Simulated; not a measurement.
C2H7FSi: molecular dynamics (part 1 of 2)

System: C2H7FSi.
Method: RKS LDA/6-31G.

It belongs to a series of runs on one base structure; here: dynamics from the last frame of an earlier run. Figures and captions count atoms from 1; the log counts them from 0 in places.

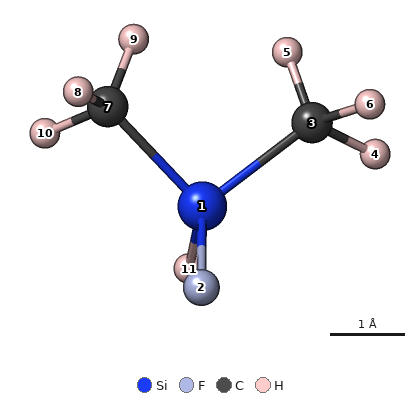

**Figure 1.** The structure as given in the input (ball-and-stick view, seen at a tilt; atoms are numbered from 1 in the order of the input). Bond lengths as drawn: C–H 1.10 to 1.19 Å, C–Si 1.90 Å, F–Si 1.74 Å and H–Si 1.60 Å.

**Input file**
```yaml
crystal:
  periodic: [false, false, false]
  atoms:
    - { symbol: Si, position_ang: [0.006651, -0.117635, -0.109347] }
    - { symbol: F, position_ang: [-0.382612, -0.364877, 1.572664] }
    - { symbol: C, position_ang: [1.792962, 0.222825, -0.65976] }
    - { symbol: H, position_ang: [2.457577, -0.706371, -0.907899] }
    - { symbol: H, position_ang: [1.800596, 0.823631, -1.664878] }
    - { symbol: H, position_ang: [2.613758, 0.613942, 0.10328] }
    - { symbol: C, position_ang: [-0.747223, 1.559785, -0.60471] }
    - { symbol: H, position_ang: [-1.059052, 2.332456, 0.112197] }
    - { symbol: H, position_ang: [-0.104939, 1.89592, -1.52881] }
    - { symbol: H, position_ang: [-1.670915, 1.198427, -1.146835] }
    - { symbol: H, position_ang: [-0.446786, -1.41373, -0.925949] }
basis:
  gaussian: { orbitals: "6-31G" }
hamiltonian:
  xc: lda
md:
  timestep: 1.0
  n_steps: 100
  ensemble: nve
  temperature: 1500.0
  initial_velocities: maxwell_boltzmann
  seed: 850596
```

Command:
```bash
dft run input.yaml --threads 1 --pin off --max-ram 2048MiB --backend cpu --events-out ev --progress --plain --runs-dir out
```

**Output**
```
Engine: dft, aarch64-unknown-linux-gnu
Functional definition: SPW92
  exchange = slater_x
  correlation = pw_c
752 factors; integrals over basis functions are off by at most 2.0e-4 eV
mean field evaluation 1: about -12699.3510 eV, gradient 7.0e1 eV
mean field evaluation 2: about -12679.0514 eV, gradient 1.1e2 eV
mean field evaluation 4: about -12710.5840 eV, gradient 1.0e1 eV
mean field evaluation 8: about -12710.7635 eV, gradient 1.2e-1 eV
mean field -12710.76354002 eV, -467.1119444306 hartree, gradient 1.5e-5 eV, S^2 0.000000; 0 other end points of the search recorded, 0 dependent functions left out
the calculation of the forces begins
reference -12710.76356906 eV, -467.1119454978 hartree; 21, 21 occupied and 33, 33 virtual orbitals, 752 factors
md step     0: t =     0.00 fs  T =  1500.0 K  F+E_penalty+E_count = -12710.76354002 eV  E_kin = 1.745010 eV  conserved = -12709.01853003 eV  (24 SCF iters)
these checks for a lower state are left out or cut short: starts, cluster_reference, orbital_swaps, neighbouring_geometries, increment
752 factors; integrals over basis functions are off by at most 1.9e-4 eV
mean field evaluation 16: about -12710.4879 eV, gradient 5.2e0 eV
mean field -12710.58486392 eV, -467.1053782052 hartree, gradient 7.9e-5 eV, S^2 0.000000; 0 other end points of the search recorded, 0 dependent functions left out
the calculation of the forces begins
reference -12710.58489277 eV, -467.1053792656 hartree; 21, 21 occupied and 33, 33 virtual orbitals, 752 factors
md step     1: t =     1.00 fs  T =  1347.4 K  F+E_penalty+E_count = -12710.58486392 eV  E_kin = 1.567493 eV  conserved = -12709.01737115 eV  (24 SCF iters)
[... from here on the SCF iterations and repeated set-up lines of each step are left out, up to the last step ...]
md step     2: t =     2.00 fs  T =   943.5 K  F+E_penalty+E_count = -12710.05795849 eV  E_kin = 1.097632 eV  conserved = -12708.96032685 eV  (24 SCF iters)
md step     3: t =     3.00 fs  T =   898.0 K  F+E_penalty+E_count = -12709.99837421 eV  E_kin = 1.044665 eV  conserved = -12708.95370953 eV  (23 SCF iters)
md step     4: t =     4.00 fs  T =  1311.9 K  F+E_penalty+E_count = -12710.52561444 eV  E_kin = 1.526213 eV  conserved = -12708.99940190 eV  (23 SCF iters)
md step     5: t =     5.00 fs  T =  1679.2 K  F+E_penalty+E_count = -12710.97167820 eV  E_kin = 1.953466 eV  conserved = -12709.01821266 eV  (24 SCF iters)
md step     6: t =     6.00 fs  T =  1659.4 K  F+E_penalty+E_count = -12710.94995472 eV  E_kin = 1.930461 eV  conserved = -12709.01949375 eV  (23 SCF iters)
md step     7: t =     7.00 fs  T =  1232.2 K  F+E_penalty+E_count = -12710.42905311 eV  E_kin = 1.433522 eV  conserved = -12708.99553139 eV  (24 SCF iters)
md step     8: t =     8.00 fs  T =   746.0 K  F+E_penalty+E_count = -12709.81557244 eV  E_kin = 0.867887 eV  conserved = -12708.94768593 eV  (23 SCF iters)
md step     9: t =     9.00 fs  T =   702.3 K  F+E_penalty+E_count = -12709.77277589 eV  E_kin = 0.817016 eV  conserved = -12708.95576009 eV  (24 SCF iters)
md step    10: t =    10.00 fs  T =  1047.9 K  F+E_penalty+E_count = -12710.21376551 eV  E_kin = 1.219082 eV  conserved = -12708.99468310 eV  (22 SCF iters)
md step    11: t =    11.00 fs  T =  1327.4 K  F+E_penalty+E_count = -12710.55824774 eV  E_kin = 1.544270 eV  conserved = -12709.01397756 eV  (23 SCF iters)
md step    12: t =    12.00 fs  T =  1258.7 K  F+E_penalty+E_count = -12710.48035307 eV  E_kin = 1.464335 eV  conserved = -12709.01601786 eV  (24 SCF iters)
md step    13: t =    13.00 fs  T =   911.4 K  F+E_penalty+E_count = -12710.03790743 eV  E_kin = 1.060286 eV  conserved = -12708.97762113 eV  (24 SCF iters)
md step    14: t =    14.00 fs  T =   763.2 K  F+E_penalty+E_count = -12709.83780858 eV  E_kin = 0.887913 eV  conserved = -12708.94989557 eV  (24 SCF iters)
md step    15: t =    15.00 fs  T =  1111.4 K  F+E_penalty+E_count = -12710.27831097 eV  E_kin = 1.292959 eV  conserved = -12708.98535238 eV  (23 SCF iters)
md step    16: t =    16.00 fs  T =  1560.3 K  F+E_penalty+E_count = -12710.84078468 eV  E_kin = 1.815136 eV  conserved = -12709.02564900 eV  (23 SCF iters)
md step    17: t =    17.00 fs  T =  1599.2 K  F+E_penalty+E_count = -12710.88068722 eV  E_kin = 1.860388 eV  conserved = -12709.02029941 eV  (24 SCF iters)
md step    18: t =    18.00 fs  T =  1222.3 K  F+E_penalty+E_count = -12710.41158647 eV  E_kin = 1.421930 eV  conserved = -12708.98965658 eV  (24 SCF iters)
md step    19: t =    19.00 fs  T =   812.9 K  F+E_penalty+E_count = -12709.89979629 eV  E_kin = 0.945724 eV  conserved = -12708.95407238 eV  (22 SCF iters)
md step    20: t =    20.00 fs  T =   780.4 K  F+E_penalty+E_count = -12709.86283708 eV  E_kin = 0.907863 eV  conserved = -12708.95497384 eV  (25 SCF iters)
md step    21: t =    21.00 fs  T =  1117.6 K  F+E_penalty+E_count = -12710.28621840 eV  E_kin = 1.300162 eV  conserved = -12708.98605668 eV  (23 SCF iters)
md step    22: t =    22.00 fs  T =  1472.2 K  F+E_penalty+E_count = -12710.71737399 eV  E_kin = 1.712651 eV  conserved = -12709.00472289 eV  (24 SCF iters)
md step    23: t =    23.00 fs  T =  1551.9 K  F+E_penalty+E_count = -12710.82624375 eV  E_kin = 1.805348 eV  conserved = -12709.02089591 eV  (24 SCF iters)
md step    24: t =    24.00 fs  T =  1239.7 K  F+E_penalty+E_count = -12710.44265809 eV  E_kin = 1.442175 eV  conserved = -12709.00048338 eV  (24 SCF iters)
md step    25: t =    25.00 fs  T =   904.9 K  F+E_penalty+E_count = -12709.99342247 eV  E_kin = 1.052668 eV  conserved = -12708.94075403 eV  (23 SCF iters)
md step    26: t =    26.00 fs  T =  1134.6 K  F+E_penalty+E_count = -12710.28835967 eV  E_kin = 1.319893 eV  conserved = -12708.96846693 eV  (23 SCF iters)
md step    27: t =    27.00 fs  T =  1663.5 K  F+E_penalty+E_count = -12710.96285282 eV  E_kin = 1.935242 eV  conserved = -12709.02761066 eV  (23 SCF iters)
md step    28: t =    28.00 fs  T =  1807.0 K  F+E_penalty+E_count = -12711.13093623 eV  E_kin = 2.102131 eV  conserved = -12709.02880555 eV  (24 SCF iters)
md step    29: t =    29.00 fs  T =  1449.9 K  F+E_penalty+E_count = -12710.68319776 eV  E_kin = 1.686774 eV  conserved = -12708.99642350 eV  (24 SCF iters)
md step    30: t =    30.00 fs  T =   981.1 K  F+E_penalty+E_count = -12710.09916649 eV  E_kin = 1.141367 eV  conserved = -12708.95779965 eV  (24 SCF iters)
md step    31: t =    31.00 fs  T =   840.6 K  F+E_penalty+E_count = -12709.93722204 eV  E_kin = 0.977870 eV  conserved = -12708.95935186 eV  (24 SCF iters)
md step    32: t =    32.00 fs  T =  1030.9 K  F+E_penalty+E_count = -12710.18522043 eV  E_kin = 1.199315 eV  conserved = -12708.98590535 eV  (23 SCF iters)
md step    33: t =    33.00 fs  T =  1249.8 K  F+E_penalty+E_count = -12710.45079301 eV  E_kin = 1.453963 eV  conserved = -12708.99683006 eV  (23 SCF iters)
md step    34: t =    34.00 fs  T =  1293.6 K  F+E_penalty+E_count = -12710.51360135 eV  E_kin = 1.504942 eV  conserved = -12709.00865942 eV  (24 SCF iters)
md step    35: t =    35.00 fs  T =  1072.3 K  F+E_penalty+E_count = -12710.24656568 eV  E_kin = 1.247403 eV  conserved = -12708.99916280 eV  (24 SCF iters)
md step    36: t =    36.00 fs  T =   806.1 K  F+E_penalty+E_count = -12709.89574868 eV  E_kin = 0.937822 eV  conserved = -12708.95792646 eV  (24 SCF iters)
md step    37: t =    37.00 fs  T =   972.3 K  F+E_penalty+E_count = -12710.08762691 eV  E_kin = 1.131153 eV  conserved = -12708.95647359 eV  (23 SCF iters)
md step    38: t =    38.00 fs  T =  1537.9 K  F+E_penalty+E_count = -12710.81094419 eV  E_kin = 1.789145 eV  conserved = -12709.02179960 eV  (23 SCF iters)
md step    39: t =    39.00 fs  T =  1818.1 K  F+E_penalty+E_count = -12711.15500969 eV  E_kin = 2.115108 eV  conserved = -12709.03990154 eV  (24 SCF iters)
md step    40: t =    40.00 fs  T =  1523.9 K  F+E_penalty+E_count = -12710.77521009 eV  E_kin = 1.772823 eV  conserved = -12709.00238747 eV  (23 SCF iters)
md step    41: t =    41.00 fs  T =  1055.6 K  F+E_penalty+E_count = -12710.18931234 eV  E_kin = 1.227991 eV  conserved = -12708.96132173 eV  (23 SCF iters)
md step    42: t =    42.00 fs  T =   889.9 K  F+E_penalty+E_count = -12709.99724449 eV  E_kin = 1.035297 eV  conserved = -12708.96194728 eV  (24 SCF iters)
md step    43: t =    43.00 fs  T =  1054.7 K  F+E_penalty+E_count = -12710.20970620 eV  E_kin = 1.227001 eV  conserved = -12708.98270475 eV  (23 SCF iters)
md step    44: t =    44.00 fs  T =  1300.4 K  F+E_penalty+E_count = -12710.50351366 eV  E_kin = 1.512785 eV  conserved = -12708.99072898 eV  (24 SCF iters)
md step    45: t =    45.00 fs  T =  1447.3 K  F+E_penalty+E_count = -12710.68903801 eV  E_kin = 1.683675 eV  conserved = -12709.00536269 eV  (24 SCF iters)
md step    46: t =    46.00 fs  T =  1346.7 K  F+E_penalty+E_count = -12710.57268990 eV  E_kin = 1.566717 eV  conserved = -12709.00597295 eV  (24 SCF iters)
md step    47: t =    47.00 fs  T =  1086.6 K  F+E_penalty+E_count = -12710.23260978 eV  E_kin = 1.264039 eV  conserved = -12708.96857113 eV  (24 SCF iters)
md step    48: t =    48.00 fs  T =  1104.0 K  F+E_penalty+E_count = -12710.23807148 eV  E_kin = 1.284354 eV  conserved = -12708.95371789 eV  (23 SCF iters)
md step    49: t =    49.00 fs  T =  1503.8 K  F+E_penalty+E_count = -12710.76195243 eV  E_kin = 1.749396 eV  conserved = -12709.01255632 eV  (24 SCF iters)
md step    50: t =    50.00 fs  T =  1710.9 K  F+E_penalty+E_count = -12711.02205493 eV  E_kin = 1.990358 eV  conserved = -12709.03169720 eV  (24 SCF iters)
md step    51: t =    51.00 fs  T =  1460.7 K  F+E_penalty+E_count = -12710.69466710 eV  E_kin = 1.699340 eV  conserved = -12708.99532756 eV  (24 SCF iters)
md step    52: t =    52.00 fs  T =  1088.2 K  F+E_penalty+E_count = -12710.23916049 eV  E_kin = 1.265922 eV  conserved = -12708.97323821 eV  (23 SCF iters)
md step    53: t =    53.00 fs  T =   908.9 K  F+E_penalty+E_count = -12710.02022550 eV  E_kin = 1.057418 eV  conserved = -12708.96280787 eV  (23 SCF iters)
md step    54: t =    54.00 fs  T =  1008.7 K  F+E_penalty+E_count = -12710.15125299 eV  E_kin = 1.173412 eV  conserved = -12708.97784050 eV  (23 SCF iters)
md step    55: t =    55.00 fs  T =  1221.3 K  F+E_penalty+E_count = -12710.41167007 eV  E_kin = 1.420811 eV  conserved = -12708.99085879 eV  (24 SCF iters)
md step    56: t =    56.00 fs  T =  1348.6 K  F+E_penalty+E_count = -12710.56853697 eV  E_kin = 1.568935 eV  conserved = -12708.99960179 eV  (24 SCF iters)
md step    57: t =    57.00 fs  T =  1290.6 K  F+E_penalty+E_count = -12710.49811958 eV  E_kin = 1.501355 eV  conserved = -12708.99676412 eV  (23 SCF iters)
md step    58: t =    58.00 fs  T =  1135.3 K  F+E_penalty+E_count = -12710.29710970 eV  E_kin = 1.320695 eV  conserved = -12708.97641496 eV  (24 SCF iters)
md step    59: t =    59.00 fs  T =  1136.2 K  F+E_penalty+E_count = -12710.29102591 eV  E_kin = 1.321753 eV  conserved = -12708.96927278 eV  (22 SCF iters)
md step    60: t =    60.00 fs  T =  1392.7 K  F+E_penalty+E_count = -12710.61175642 eV  E_kin = 1.620218 eV  conserved = -12708.99153849 eV  (23 SCF iters)
md step    61: t =    61.00 fs  T =  1643.9 K  F+E_penalty+E_count = -12710.93040802 eV  E_kin = 1.912392 eV  conserved = -12709.01801582 eV  (23 SCF iters)
md step    62: t =    62.00 fs  T =  1626.9 K  F+E_penalty+E_count = -12710.89703957 eV  E_kin = 1.892621 eV  conserved = -12709.00441836 eV  (24 SCF iters)
md step    63: t =    63.00 fs  T =  1412.4 K  F+E_penalty+E_count = -12710.63550789 eV  E_kin = 1.643137 eV  conserved = -12708.99237114 eV  (24 SCF iters)
md step    64: t =    64.00 fs  T =  1185.5 K  F+E_penalty+E_count = -12710.34997341 eV  E_kin = 1.379105 eV  conserved = -12708.97086840 eV  (23 SCF iters)
md step    65: t =    65.00 fs  T =  1118.2 K  F+E_penalty+E_count = -12710.28016401 eV  E_kin = 1.300859 eV  conserved = -12708.97930472 eV  (23 SCF iters)
md step    66: t =    66.00 fs  T =  1144.1 K  F+E_penalty+E_count = -12710.31725600 eV  E_kin = 1.330951 eV  conserved = -12708.98630546 eV  (23 SCF iters)
md step    67: t =    67.00 fs  T =  1144.1 K  F+E_penalty+E_count = -12710.32063505 eV  E_kin = 1.330936 eV  conserved = -12708.98969885 eV  (24 SCF iters)
md step    68: t =    68.00 fs  T =  1069.9 K  F+E_penalty+E_count = -12710.23400131 eV  E_kin = 1.244687 eV  conserved = -12708.98931437 eV  (23 SCF iters)
md step    69: t =    69.00 fs  T =   965.8 K  F+E_penalty+E_count = -12710.10228939 eV  E_kin = 1.123565 eV  conserved = -12708.97872462 eV  (22 SCF iters)
md step    70: t =    70.00 fs  T =   992.3 K  F+E_penalty+E_count = -12710.12202885 eV  E_kin = 1.154342 eV  conserved = -12708.96768686 eV  (23 SCF iters)
md step    71: t =    71.00 fs  T =  1272.9 K  F+E_penalty+E_count = -12710.46729091 eV  E_kin = 1.480841 eV  conserved = -12708.98644975 eV  (22 SCF iters)
md step    72: t =    72.00 fs  T =  1549.2 K  F+E_penalty+E_count = -12710.83233599 eV  E_kin = 1.802228 eV  conserved = -12709.03010798 eV  (23 SCF iters)
md step    73: t =    73.00 fs  T =  1434.3 K  F+E_penalty+E_count = -12710.67255617 eV  E_kin = 1.668604 eV  conserved = -12709.00395201 eV  (24 SCF iters)
md step    74: t =    74.00 fs  T =  1143.8 K  F+E_penalty+E_count = -12710.29983389 eV  E_kin = 1.330579 eV  conserved = -12708.96925477 eV  (23 SCF iters)
md step    75: t =    75.00 fs  T =  1058.1 K  F+E_penalty+E_count = -12710.20234676 eV  E_kin = 1.230969 eV  conserved = -12708.97137754 eV  (23 SCF iters)
md step    76: t =    76.00 fs  T =  1159.0 K  F+E_penalty+E_count = -12710.33882937 eV  E_kin = 1.348348 eV  conserved = -12708.99048092 eV  (23 SCF iters)
md step    77: t =    77.00 fs  T =  1228.7 K  F+E_penalty+E_count = -12710.42098458 eV  E_kin = 1.429358 eV  conserved = -12708.99162634 eV  (23 SCF iters)
md step    78: t =    78.00 fs  T =  1191.9 K  F+E_penalty+E_count = -12710.37650297 eV  E_kin = 1.386641 eV  conserved = -12708.98986226 eV  (23 SCF iters)
md step    79: t =    79.00 fs  T =  1075.8 K  F+E_penalty+E_count = -12710.23555149 eV  E_kin = 1.251521 eV  conserved = -12708.98403086 eV  (24 SCF iters)
md step    80: t =    80.00 fs  T =   969.0 K  F+E_penalty+E_count = -12710.10594712 eV  E_kin = 1.127289 eV  conserved = -12708.97865789 eV  (24 SCF iters)
md step    81: t =    81.00 fs  T =   978.5 K  F+E_penalty+E_count = -12710.11005870 eV  E_kin = 1.138273 eV  conserved = -12708.97178545 eV  (24 SCF iters)
md step    82: t =    82.00 fs  T =  1227.2 K  F+E_penalty+E_count = -12710.40075047 eV  E_kin = 1.427620 eV  conserved = -12708.97313073 eV  (23 SCF iters)
md step    83: t =    83.00 fs  T =  1589.7 K  F+E_penalty+E_count = -12710.87801149 eV  E_kin = 1.849341 eV  conserved = -12709.02867015 eV  (24 SCF iters)
md step    84: t =    84.00 fs  T =  1561.7 K  F+E_penalty+E_count = -12710.83857294 eV  E_kin = 1.816809 eV  conserved = -12709.02176390 eV  (25 SCF iters)
md step    85: t =    85.00 fs  T =  1197.9 K  F+E_penalty+E_count = -12710.36185959 eV  E_kin = 1.393515 eV  conserved = -12708.96834494 eV  (24 SCF iters)
md step    86: t =    86.00 fs  T =  1042.2 K  F+E_penalty+E_count = -12710.17513606 eV  E_kin = 1.212394 eV  conserved = -12708.96274160 eV  (23 SCF iters)
md step    87: t =    87.00 fs  T =  1195.3 K  F+E_penalty+E_count = -12710.38448214 eV  E_kin = 1.390575 eV  conserved = -12708.99390700 eV  (23 SCF iters)
md step    88: t =    88.00 fs  T =  1322.3 K  F+E_penalty+E_count = -12710.54082055 eV  E_kin = 1.538287 eV  conserved = -12709.00253381 eV  (22 SCF iters)
md step    89: t =    89.00 fs  T =  1246.0 K  F+E_penalty+E_count = -12710.44283457 eV  E_kin = 1.449500 eV  conserved = -12708.99333451 eV  (24 SCF iters)
md step    90: t =    90.00 fs  T =  1044.2 K  F+E_penalty+E_count = -12710.19765551 eV  E_kin = 1.214775 eV  conserved = -12708.98288059 eV  (24 SCF iters)
md step    91: t =    91.00 fs  T =   854.6 K  F+E_penalty+E_count = -12709.97393887 eV  E_kin = 0.994167 eV  conserved = -12708.97977191 eV  (23 SCF iters)
md step    92: t =    92.00 fs  T =   775.3 K  F+E_penalty+E_count = -12709.87324350 eV  E_kin = 0.901924 eV  conserved = -12708.97131913 eV  (24 SCF iters)
md step    93: t =    93.00 fs  T =   966.8 K  F+E_penalty+E_count = -12710.08899886 eV  E_kin = 1.124751 eV  conserved = -12708.96424774 eV  (23 SCF iters)
md step    94: t =    94.00 fs  T =  1371.7 K  F+E_penalty+E_count = -12710.62461515 eV  E_kin = 1.595759 eV  conserved = -12709.02885567 eV  (24 SCF iters)
md step    95: t =    95.00 fs  T =  1418.5 K  F+E_penalty+E_count = -12710.67648174 eV  E_kin = 1.650212 eV  conserved = -12709.02627007 eV  (24 SCF iters)
md step    96: t =    96.00 fs  T =  1121.1 K  F+E_penalty+E_count = -12710.27401950 eV  E_kin = 1.304191 eV  conserved = -12708.96982803 eV  (23 SCF iters)
md step    97: t =    97.00 fs  T =  1018.1 K  F+E_penalty+E_count = -12710.15424300 eV  E_kin = 1.184386 eV  conserved = -12708.96985670 eV  (23 SCF iters)
md step    98: t =    98.00 fs  T =  1157.5 K  F+E_penalty+E_count = -12710.33949975 eV  E_kin = 1.346564 eV  conserved = -12708.99293541 eV  (24 SCF iters)
md step    99: t =    99.00 fs  T =  1249.3 K  F+E_penalty+E_count = -12710.45415032 eV  E_kin = 1.453391 eV  conserved = -12709.00075920 eV  (23 SCF iters)
these checks for a lower state are left out or cut short: starts, cluster_reference, orbital_swaps, neighbouring_geometries, increment
752 factors; integrals over basis functions are off by at most 2.1e-4 eV
mean field evaluation 576: about -12710.2657 eV, gradient 4.1e0 eV
mean field -12710.32960505 eV, -467.0959976148 hartree, gradient 4.1e-5 eV, S^2 0.000000; 0 other end points of the search recorded, 0 dependent functions left out
the calculation of the forces begins
reference -12710.32963363 eV, -467.0959986650 hartree; 21, 21 occupied and 33, 33 virtual orbitals, 752 factors
752 factors; integrals over basis functions are off by at most 2.1e-4 eV
mean field -12710.32960505 eV, -467.0959976148 hartree, gradient 4.1e-5 eV, S^2 0.000000; 1 other end points of the search recorded, 0 dependent functions left out
the calculation of the forces begins
reference -12710.32963363 eV, -467.0959986650 hartree; 21, 21 occupied and 33, 33 virtual orbitals, 752 factors
md step   100: t =   100.00 fs  T =  1152.8 K  F+E_penalty+E_count = -12710.32960505 eV  E_kin = 1.341063 eV  conserved = -12708.98854159 eV  (25 SCF iters)
```

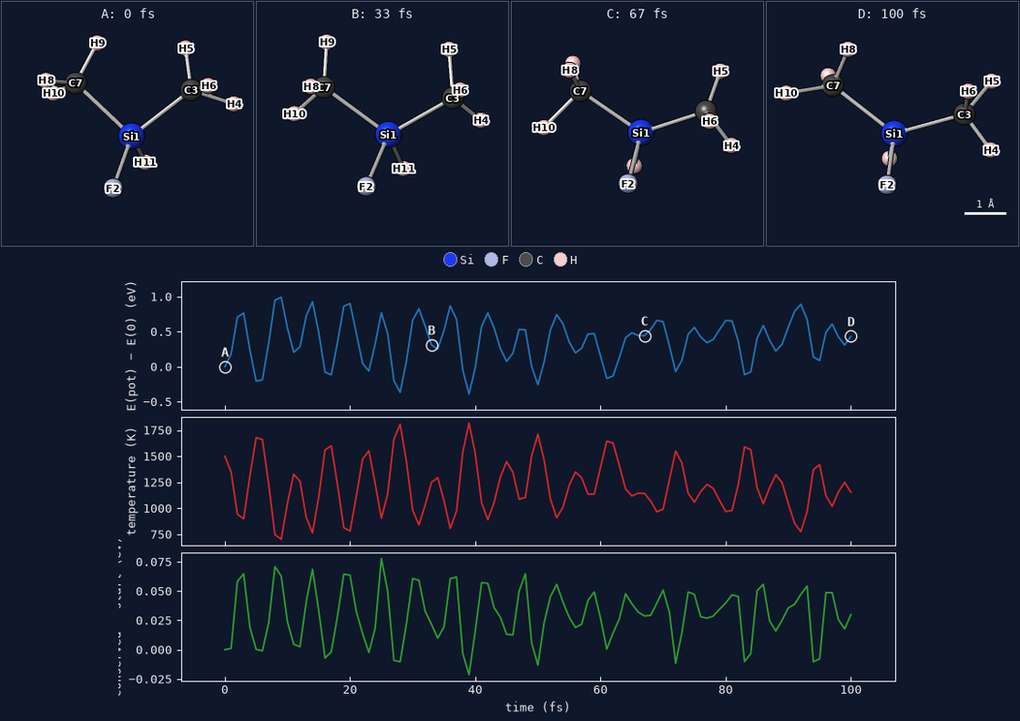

**Figure 2.** Frames of the molecular dynamics (ball-and-stick, seen on its broad side) above the curves, on which the letters mark them. The trajectory kept here has 101 frames over 100 fs. The temperature starts at 1500 K, ranges from 702 to 1818 K and averages 1207 K over the second half. The potential energy ends 0.434 eV above its first value. The conserved quantity stays within 0.099 eV. After an unweighted best fit of the last frame on the first, the root-mean-square displacement is 0.88 Å, and H9 has moved furthest (1.50 Å).

Run time: the LDA/6-31G dynamics run behind this (11 atoms in its input) took 2.4 min of wall time on one thread of Arm Neoverse V2, with a peak memory of 0.1 GiB. The host was shared with other jobs. The program was a development build.
